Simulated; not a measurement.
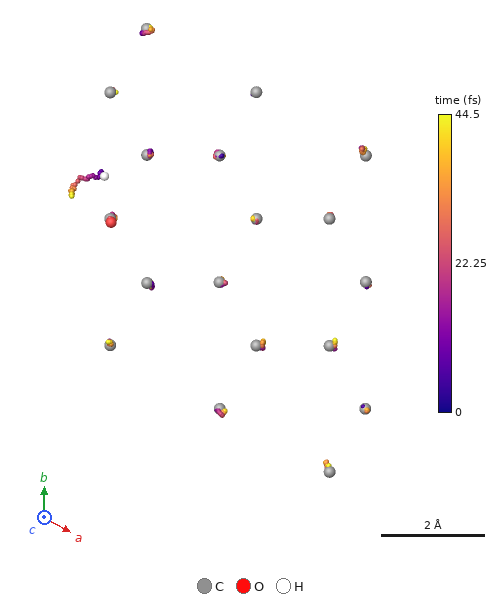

A Born-Oppenheimer molecular dynamics run of OH on graphene monolayer (20 atoms in the cell), of which 44 fs are on record. Dots mark each atom's position at evenly spaced times, coloured by time; spheres stand at the starting positions. Seen along the c axis in the simulation cell, with the vacuum cut short.

Computed with DFT PBE-D3(BJ), scalar-relativistic, plane waves, PAW. Run with plane-wave cutoff 420 eV; k-point mesh 2 × 2 × 1; Fermi-Dirac smearing 0.02 eV; spin collinear; Langevin thermostat (NVT); set temperature 1400 K; time step 0.5 fs; friction 0.5 per fs.

### Describe the motion.

Root-mean-square distances from the starting positions over the second half, with the common drift of all atoms taken out: H 0.69 Å, C 0.13 Å, O 0.05 Å. The run lasts only 44 fs, too short to tell vibration from diffusion. Over the second half the temperature averages 1326 K (spread ±205 K). The potential energy is still drifting at the end, so the run hasn't reached equilibrium. The potential energy in the second half lies on average 185 meV per atom above the first frame. The friction is so strong that the slow modes are overdamped, and the motion no longer resembles free dynamics. The run was cut off by its time limit after 89 steps.

Limits of the set-up: the periodic images lie only 7.4 Å apart, so the values are limited by the cell's size.

Timing: the PBE-D3(BJ) dynamics run behind this (20 atoms in its input) was stopped at its time limit after 30 min of wall time on 2 threads of Arm Neoverse V2, with a peak memory of 1.1 GiB. Launch command: `dft run input.yaml --threads 2 --pin off --max-ram 5120MiB --backend cpu --events-out ev --progress --plain --runs-dir out`. The host was shared with other jobs. The program was a development build.
